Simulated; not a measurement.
# NaCl: single-point calculation

The run: single-point calculation of NaCl (2 atoms in the cell). Method and program: DFT, PBE, plane waves, PAW, no spin polarisation.

The structure was built on a prototype by a generator. The geometry comes from this level: r2SCAN. It belongs to a series of runs on one base structure; here: scf.occupations = methfessel_paxton 0.5. Figures and captions count atoms from 1; the log counts them from 0 in places.

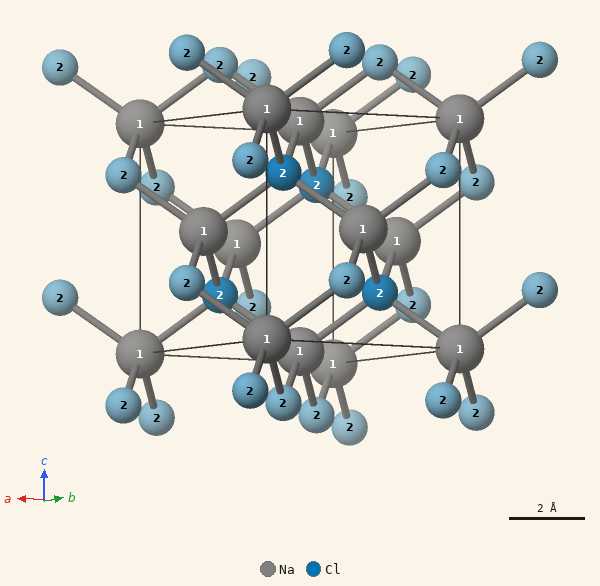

Fig. 1: The structure (ball-and-stick view of the cell 4 times as large as that of the calculation, set on its symmetry axes, seen at an oblique angle; neighbours outside the cell are drawn fainter; atoms are numbered from 1 in the order of the input). An atom can appear more than once, as a periodic image. Near neighbours in the periodic cell (some may lie outside the picture): Na has 4 Cl at 2.67 Å; Cl has 4 Na at 2.67 Å.

Input file:
```yaml
crystal:
  lattice:
    - [0.0, 3.0872727775, 3.0872727775]
    - [3.0872727775, 0.0, 3.0872727775]
    - [3.0872727775, 3.0872727775, 0.0]
  atoms:
    - { symbol: Na, position: [0.0, 0.0, 0.0] }
    - { symbol: Cl, position: [0.25, 0.25, 0.25] }
kpoints:
  mp_grid: { grid: [6, 6, 6] }
hamiltonian:
  xc: pbe
scf:
  occupations: { method: methfessel_paxton, width: 0.5 }
  n_extra_bands: 4
output:
  forces: true
  stress: true
  eigenvalues: true
```

Launch command:
```bash
dft run input.yaml --threads 4 --pin off --max-ram 3686MiB --backend cpu --events-out ev --progress --plain --runs-dir out
```

Output:
```
scf.n_extra_bands = 4 over 8 filled bands (N_el = 16.0): the run solves 12 bands
Engine: dft, aarch64-unknown-linux-gnu
Pseudopotentials: kind: paw
Pseudopotential: Na, paw, valence charge 9, recommended cutoff 420 eV (normal), Na.paw
Pseudopotential: Cl, paw, valence charge 7, recommended cutoff 420 eV (normal), Cl.paw
Functional definition: PBE
  parameter kappa = 0.804
  parameter beta = 0.06672455060314922
  exchange = pbe_x(kappa = kappa, mu = beta*pi^2/3)
  correlation = pbe_c(beta = beta)
Crystal: 2 atoms, lattice volume = 58.851 Å³
Basis set: ecut = 420 eV, 1139 PW (Γ), exchange–correlation on 60×60×60 points (8 copies of the dense FFT grid, shifted against one another)
Bands: 12, of which v1, the nominal top of the filled ones, is band 8 counted from 1 (7 counted from 0)
Symmetry: 24 space group operations
Space group: F-43m (ITA 216), of the structure as read, at distance tolerance 3.9e-5 Å
k-points: 16 of 216 (time reversal used)
Non-local potential: Na, projectors of the file, l = 0: 3, l = 1: 2, l = 2: 1
Non-local potential: Cl, projectors of the file, l = 0: 2, l = 1: 2, l = 2: 2
PAW form: soft (Blöchl's): semilocal exchange-correlation on the pseudo side does not see the compensation charge
PAW one-centre angular grid: Na, 110 points (default); XC on 64 Gauss nodes
PAW one-centre angular grid: Cl, 110 points (default); XC on 64 Gauss nodes
Initial density: superposition of atomic densities (neutral atoms: chi_scale 0, normalization atom), corrected by the library's trained network
Initial wavefunctions: pseudopotential atomic-orbital guess
Functional: x = pbe(κ = 0.804, μ = 0.2195149727645171), c = pbe(β = 0.06672455060314922)
SCF iter   1: F=—  HF=-2569.416476 eV  |F-HF|=—  |Δ(HF+E_count)|=         —  Δρ=6.30e-4  dr2=9.93e-5  ethr=1.77e-3  ⟨swp⟩=5.0  Hψ=985  notcnv=0
preconditioner: auto → none  [insulator: Δε(μ)=4.929 eV  Ē_g=20.296 eV  σ=0.500 eV  W_gap=1.00  n_scr=14 (ndim 8)  ℏωp=18.1 eV  f_vac=0.246  D(μ)=-0.00/eV (n_scr^D=0)  ε∞_Penn≈1.8]
SCF iter   2: F=—  HF=-2569.415920 eV  |F-HF|=—  |Δ(HF+E_count)|=   5.56e-4  S|Δr|=    0.00e0  Δρ=5.18e-4  dr2=2.31e-4  ethr=6.21e-7  ⟨swp⟩=3.0  Hψ=489  notcnv=0
SCF iter   3: F=—  HF=-2569.415864 eV  |F-HF|=—  |Δ(HF+E_count)|=   5.53e-5  S|Δr|=    0.00e0  Δρ=2.66e-4  dr2=5.87e-5  ethr=6.21e-7  ⟨swp⟩=2.1  Hψ=240  notcnv=0
SCF iter   4: F=—  HF=-2569.415859 eV  |F-HF|=—  |Δ(HF+E_count)|=   5.21e-6  S|Δr|=    0.00e0  Δρ=4.47e-5  dr2=1.99e-6  ethr=3.67e-7  ⟨swp⟩=2.8  Hψ=300  notcnv=0
SCF iter   5: F=-2569.415860 eV  HF=-2569.415860 eV  |F-HF|=6.76e-8  |Δ(HF+E_count)|=   9.66e-7  S|Δr|=    0.00e0  Δρ=1.06e-5  dr2=9.62e-8  ethr=6.25e-10  ⟨swp⟩=4.0  Hψ=1032  notcnv=0
SCF 1 converged in 5 iterations: F = -2569.415860 eV  dr2 = 9.62e-8
  greatest PAW one-centre occupation: 0.999 electrons in one spin orbital (limit 2), on the Na atom at site 0 (counted from 0), in its partial waves of l = 0
SCF converged after 5 iterations
Stability not checked: this state was not tested for a lower state beside it, because cold or Methfessel-Paxton smearing, or corrected tetrahedra, fill the levels in a way that the test cannot read (fill_not_monotonic; see scf.lower_state_search)
Free energy (F): -2569.415860 eV
Harris-Foulkes:  -2569.415860 eV  (|F-HF|=6.76e-8)
Internal energy: -2569.415860 eV  (E = F + TS)
E sigma→0 (E₀):  -2569.415860 eV
Fermi energy:    1.560756 eV
Step filling:    the computed levels leave a gap of 4.9422 eV = 9.9 smearing widths at the electron count; against every level under it full and every level over it empty, smearing changes F+E_penalty+E_count by +1.76e-10 meV and its σ→0 estimate by -2.06e-9 meV
--- Per-component energies (eV) ---
  E_band       = -263.515366
  E_kinetic    = 282.917420
  E_local      = -1747.185304  (includes V_loc(G=0)·N_el)
  E_nonlocal   = 143.659797
  E_hartree    = 633.479523
  E_xc         = -146.917635
  E_vxc        = -173.119390  (∫ρ·V_xc dr)
  E_paw        = -922.544936  (= ΣΔE_a)
  E_vpaw       = -36.745876  (= ΣTr[D̂ρ^β])
  E_aug_tail   = 0.000056  (compensation charges beyond the density's cutoff)
  E_ewald      = -812.824783
  E_smearing   = 0.000000  (= −TS)
  E_closure    = 0.000000  (closes the sum)
  Σ components = -2569.415860   (vs F -2569.415860, Δ=0.00e0)
--- Forces (eV/Å), atoms counted from 1 ---
  atom   1  Na     0.00000000    -0.00000000    -0.00000000
  atom   2  Cl    -0.00000000     0.00000000     0.00000000
  max |Σ_I F_I| component: 3.24e-17 eV/Å
--- Stress (GPa, compression-positive) ---
        0.703757       0.000000      -0.000000
        0.000000       0.703757       0.000000
       -0.000000       0.000000       0.703757
  P = ⅓ Tr σ = 0.7038 GPa (7.038 kbar)
--- Band table (eV; the first three rows and the last of 16) ---
  k-point 0: bands = ["-49.6845", "-21.6036", "-21.6036", "-21.6036", "-13.1198", "-1.0023", "-1.0023", "-1.0023", "3.9398", "10.1486", "10.1486", "10.1486"]
  k-point 1: bands = ["-49.6844", "-21.6072", "-21.6040", "-21.6040", "-13.0844", "-1.3216", "-1.0262", "-1.0262", "4.5480", "9.5389", "10.2624", "10.2624"]
  k-point 2: bands = ["-49.6843", "-21.6144", "-21.6048", "-21.6048", "-13.0127", "-1.8394", "-1.0727", "-1.0727", "5.7839", "8.5323", "9.8569", "9.8569"]
  k-point 15: bands = ["-49.6842", "-21.6179", "-21.6087", "-21.6075", "-12.9301", "-1.8156", "-1.4818", "-1.3370", "6.5803", "8.3699", "9.2485", "10.1385"]
```

Summary:

```tsv
quantity	value
outcome	converged
space group (tolerance 0.01 Å)	F-43m (216)
electrons treated	16
free energy	−2569.4159 eV
Fermi energy	1.561 eV
band gap	4.94 eV
pressure	0.70 GPa
largest force (length of the vector)	under 0.001 eV/Å
hardware	4 threads of Arm Neoverse V1, 112 GiB of memory available, shared host
peak memory	0.29 GiB
```

Remarks:

Settings chosen away from the usual ones: scf.occupations = methfessel_paxton 0.5.

Timing: the run behind this (2 atoms in its input) took 0.45 s of wall time on 4 threads of Arm Neoverse V1. The machine was shared, and the program was a development build.
